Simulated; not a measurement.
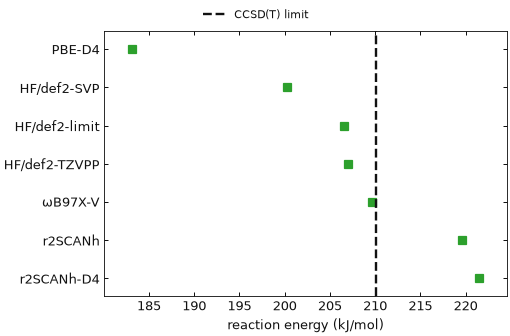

Electronic reaction energy of CH₃F₃Ge ([CH3][Ge]([F])([F])[F]) → GeF₂ ([F][Ge][F]) [singlet] + CH₃F (CF) (SMILES in brackets) at several levels (functionals in def2-TZVPP unless a basis is named), isolated molecules at PBE0-D4 triple-zeta geometries, minima by their frequencies, no zero-point or thermal terms. The line is frozen-core CCSD(T) at the basis limit (MP2 extrapolated from triple and quadruple zeta, plus CCSD(T) less MP2 in a smaller set). No dispersion term is added to r2SCANh. The distance of HF/def2-SVP to the limit includes basis error. The limit lies 14.9 kJ/mol from CCSD(T)/def2-TZVPP, so the line itself is uncertain by a part of that.

**What range do the values span, the line included?**

From 183.1 kJ/mol (PBE-D4) to 221.5 kJ/mol (r2SCANh-D4).

**Which level comes closest to the line (CCSD(T) limit), and which misses most?**

Closest ωB97X-V (209.7 kJ/mol), against 210.1 kJ/mol; farthest PBE-D4 (183.1 kJ/mol).

Note: no scalar relativity up to krypton; outer-core shells are correlated without core-valence functions, which makes the correlated values less sure.
